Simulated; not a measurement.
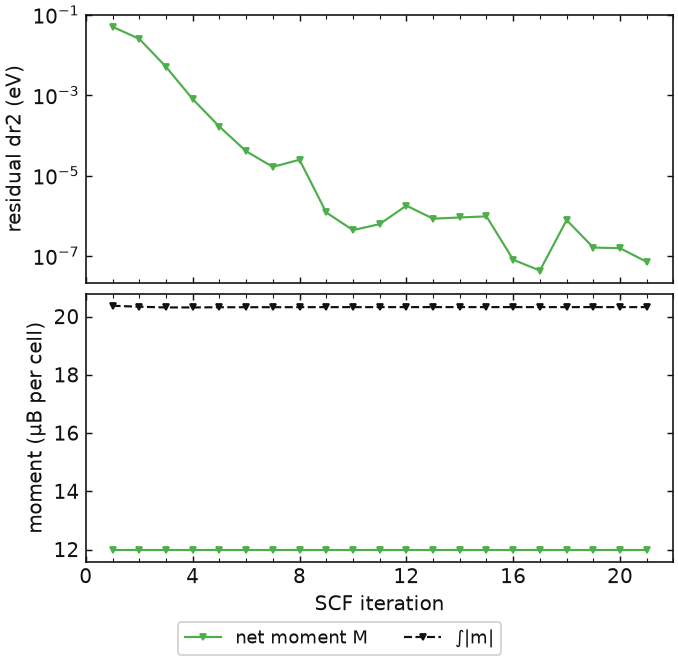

The plot shows the SCF iterations of a calculation: density residual dr2, magnetic moments. The run starts from the density of an earlier run. dr2 is the charge part; the magnetisation has a residual of its own.

System: VCuCl2O6 (Fm-3m, 20 atoms in the cell).
Method: DFT, PAW plane waves, PBE+U; cutoff 420 eV, 3×4×4 k-mesh, Gaussian smearing of 0.0199 eV, collinear spins, U = 1.29 eV on Cu d, 2.3 eV on O p and 5.51 eV on V d.

**Was self-consistency reached?**

It converged, after 21 iterations. The residual falls unevenly and jumps up by a factor of two or more twice on the way down, most sharply at step 18 (by a factor of about 20). The program keeps the magnetisation out of the quasi-Newton mixer until iteration 6 and then restarts the mixer with it. From the first spectrum the program read the system as an insulator and chose the Resta preconditioner.

**Read the residual at the first and at the last step drawn.**

It starts near 0.05 and ends near 7 × 10⁻⁸ eV.

**How do the moments develop?**

The net moment stays at 12.0 μB per cell. ∫|m| ends at 20.3 μB.

Cost: the run behind this (20 atoms in its input) took 82 s of wall time on 4 threads (processor not recorded). The program was a development build.
